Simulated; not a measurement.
# SnGe: phonon dispersion

SnGe in the hexagonal space group P6₃/mmc; a = 4.115 Å and c = 6.530 Å. The phonons were computed with PBEsol by linear response on a 3 × 3 × 2 mesh of wavevectors, at the computed lattice constants.

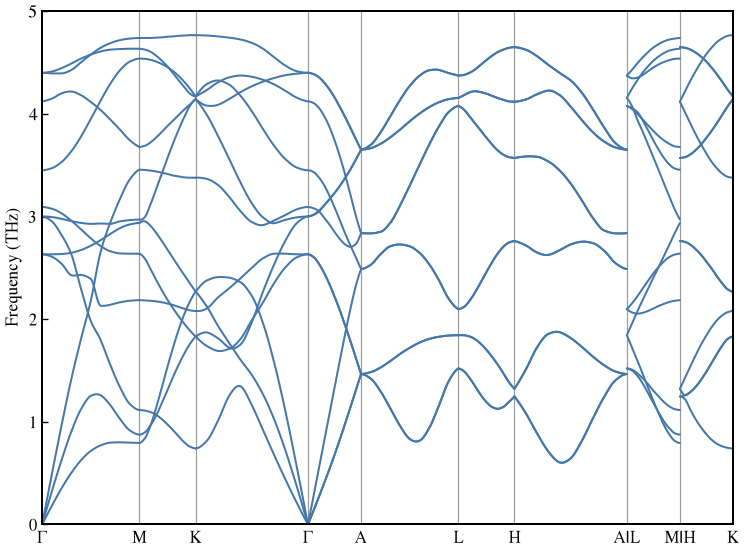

The primitive cell holds four atoms, which makes 12 branches: three acoustic ones and nine optical ones. The highest frequency on these lines is 4.77 THz, at K. Along Γ–A, for example, the two lowest branches coincide: they are the transverse acoustic pair, which reaches 1.47 THz at A.

This is a hypothetical crystal: its structure was drawn up for calculations, not measured.

Cost of the run (DFPT phonons, PBEsol, SnGe, 4 atoms, k-mesh 12×12×8, cutoff 420 eV, q-mesh 3×3×2): 14 min of wall time on 4 threads of AMD EPYC 7R13 (Zen 3), shared host.
